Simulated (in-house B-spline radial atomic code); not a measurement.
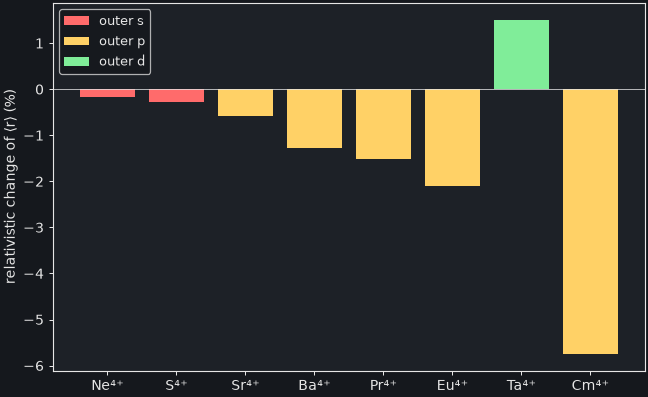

The effect of relativity on the mean radius of the outermost shell, taken as the one with the largest non-relativistic radius (j-weighted means). System: Ne⁴⁺, S⁴⁺, Sr⁴⁺, Ba⁴⁺, Pr⁴⁺, Eu⁴⁺, Ta⁴⁺ and Cm⁴⁺. Level of theory: Hartree–Fock, non-relativistic against Dirac–Coulomb; calculated with a B-spline radial atomic code.

The strongest contraction is in Cm⁴⁺ (6p, 1.69 to 1.60 bohr, −5.7 %). The largest expansion is in Ta⁴⁺ (5d, 1.72 to 1.74 bohr, 1.5 %).
